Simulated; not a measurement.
## Single-point calculation, with input and output: CH$_{4}$AlNS

CH$_{4}$AlNS, multiplicity 3, SMILES C1[NH][AlH][S]1, computed with HF/3-21G, UHF.

The geometry is that of the parent species in another charge or spin state. The geometry comes from this level: PBE0-D4/def2-TZVP.

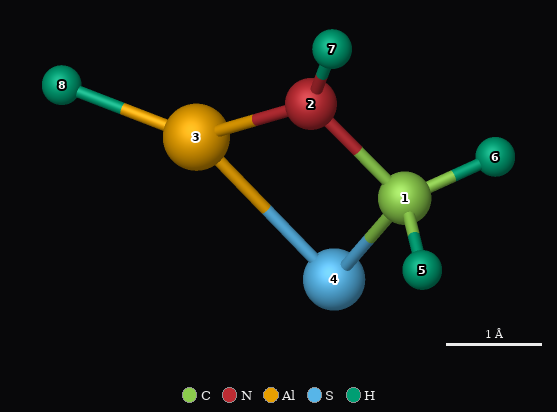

The input geometry (ball-and-stick view, seen at a tilt; atoms are numbered from 1 in the order of the input). Sticks mark near contacts. Bond lengths as drawn: Al–H 1.57 Å, Al–N 1.76 Å, Al–S 2.17 Å, C–H 1.09 Å, C–N 1.45 Å, C–S 1.85 Å and H–N 1.00 Å.

Results in brief

```tsv
quantity	value
outcome	converged
total energy	−730.165429 hartree
basis functions	52
⟨S²⟩	2.034
SCF solution under orbital rotations	stable
HOMO (either spin)	−4.27 eV
LUMO (either spin)	−0.27 eV
hardware	1 thread of Arm Neoverse V2, 24 GiB of memory available, shared host
wall time	5.1 s
peak memory	0.19 GiB
```

Input file
```yaml
crystal:
  periodic: [false, false, false]
  atoms:
    - {symbol: C, position_ang: [-0.384000, 0.821900, -0.401500]}
    - {symbol: N, position_ang: [0.729200, 0.248000, 0.333700]}
    - {symbol: Al, position_ang: [0.162000, -1.422800, 0.377400]}
    - {symbol: S, position_ang: [-1.523200, -0.604000, -0.724800]}
    - {symbol: H, position_ang: [-0.095100, 1.244800, -1.368800]}
    - {symbol: H, position_ang: [-0.941200, 1.572400, 0.168100]}
    - {symbol: H, position_ang: [1.466300, 0.874500, 0.606000]}
    - {symbol: H, position_ang: [0.678200, -2.791900, 0.954000]}
basis:
  gaussian: {orbitals: 3-21G.json}
magnetization: {spin_polarized: true, initial_magnetization: 2}
hamiltonian: {xc: hf}
accuracy: high
output: {orbitals: {seedname: orbitals}}
```

Launched with:
```bash
dft run job.yaml --threads 1 --pin off --max-ram 2610MiB --events-out events.jsonl --progress --plain --runs-dir runs
```

Log
```
Functional definition: HF
  name "HF"
  exchange = exact_x
  correlation = 0
1273 factors; integrals over basis functions are off by at most 3.5e-9 eV
mean field evaluation 1: about -19863.6172 eV, gradient 1.7e1 eV
mean field evaluation 2: about -19864.0331 eV, gradient 1.7e1 eV
mean field evaluation 4: about -19865.8233 eV, gradient 2.6e0 eV
mean field evaluation 8: about -19865.9355 eV, gradient 8.4e-1 eV
mean field evaluation 16: about -19868.0251 eV, gradient 3.5e-1 eV
mean field evaluation 32: about -19868.0124 eV, gradient 2.3e-8 eV
mean field evaluation 64: about -19867.5405 eV, gradient 7.2e-1 eV
mean field evaluation 96: about -19867.6872 eV, gradient 6.1e-1 eV
mean field evaluation 128: about -19867.9973 eV, gradient 3.9e-1 eV
mean field evaluation 160: about -19868.8135 eV, gradient 3.0e-8 eV
mean field evaluation 192: about -19862.3077 eV, gradient 1.5e1 eV
mean field evaluation 224: about -19863.5799 eV, gradient 1.7e1 eV
mean field evaluation 256: about -19866.4967 eV, gradient 6.0e-1 eV
mean field evaluation 288: about -19866.0687 eV, gradient 9.4e-1 eV
mean field evaluation 320: about -19868.4877 eV, gradient 1.2e0 eV
mean field evaluation 352: about -19867.4416 eV, gradient 4.8e-1 eV
mean field evaluation 384: about -19866.1692 eV, gradient 3.3e-1 eV
mean field -19868.81349855 eV, -730.1654285061 hartree, gradient 3.2e-8 eV, S^2 2.034033; 2 other end points of the search recorded, 0 dependent functions left out
reference -19868.81349855 eV, -730.1654285061 hartree; 24, 22 occupied and 28, 30 virtual orbitals, 1273 factors
Total energy: -19868.81349855 eV, -730.1654285061 hartree
```
